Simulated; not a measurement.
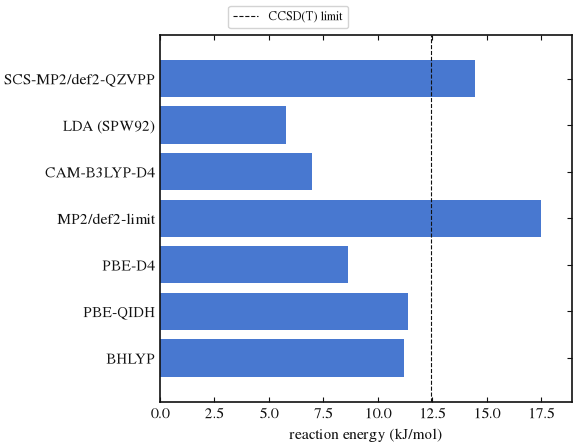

Electronic reaction energy of SiIClF₂ (F[Si](F)(Cl)I) + CH₄S (CS) → CH₃ClF₂SSi (CS[Si](F)(F)Cl) + HI (I) (SMILES in brackets) at several levels (functionals in def2-TZVPP unless a basis is named), isolated molecules at PBE0-D4 triple-zeta geometries, minima by their frequencies, no zero-point or thermal terms. The line is frozen-core CCSD(T) at the basis limit (MP2 extrapolated from triple and quadruple zeta, plus CCSD(T) less MP2 in a smaller set). PBE-QIDH holds a correlation term that converges slowly with the basis, so part of the distance to the limit is basis error. No dispersion term is added to PBE-QIDH and BHLYP. The distance of SCS-MP2/def2-QZVPP to the limit includes basis error. Core potentials past Kr. The limit lies 5.8 kJ/mol from CCSD(T)/def2-TZVPP, so the line itself is uncertain by a part of that.

> What do zero-point energy and temperature add?

Zero-point change −5.4 kJ/mol; at 298.15 K and 1 bar the CCSD(T) limit plus thermal terms gives an enthalpy of reaction of 9.2 and a free energy of 13.6 kJ/mol (harmonic PBE0-D4 modes, ideal gas).

> Give the values.

```csv
level,kJ/mol,less CCSD(T) limit
SCS-MP2/def2-QZVPP,14.5,2.0
LDA (SPW92),5.8,−6.6
CAM-B3LYP-D4,7.0,−5.5
MP2/def2-limit,17.5,5.1
PBE-D4,8.6,−3.8
PBE-QIDH,11.4,−1.1
BHLYP,11.2,−1.2
CCSD(T) limit,12.4,0.0
```

Known limits of this run: outer-core shells are correlated without core-valence functions, which makes the correlated values less sure; spin-orbit coupling is left out, and with I it can shift these values; one conformer of each flexible molecule.
